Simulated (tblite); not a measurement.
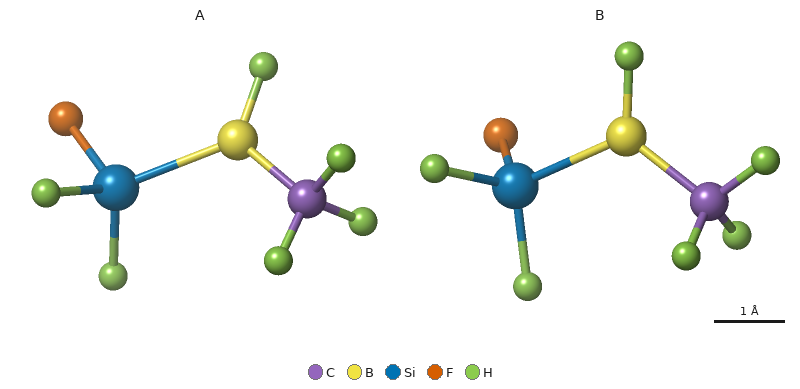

Two geometries of CH₆BFSi, drawn at one scale. One is the start of a relaxation, the other its converged end. A ball-and-stick model, seen at a tilt.

Method: GFN2-xTB geometry optimisation, gas phase in tblite 0.8.0. 

> Which of the two is the end point?

Structure A is the relaxed one. Over 72 geometry steps the energy falls by 0.270 eV. The largest move after the best rigid fit is that of an H atom, 1.04 Å. Largest moves by element: H 1.04 Å, F 0.73 Å, B 0.36 Å, C 0.18 Å, Si 0.04 Å. Some distances before and after: F–Si 1.686 → 1.626 Å, C–H 1.116 → 1.090 Å, H–Si 1.475 → 1.468 Å, B–H 1.182 → 1.176 Å. Bond angles that change, for instance: B–Si–H 108.5° → 117.3°, F–Si–H 110.2° → 101.6°, F–Si–H 109.3° → 101.3°. Among other motions, groups turn about B–Si by about 55°, B–C by about 45°.

Timing: the GFN2-xTB geometry optimisation behind this (10 atoms in its input) took 0.26 s (wall time) on one thread of Arm Neoverse V1, with a peak memory of 0.17 GiB. The host was shared, so the time is rough.
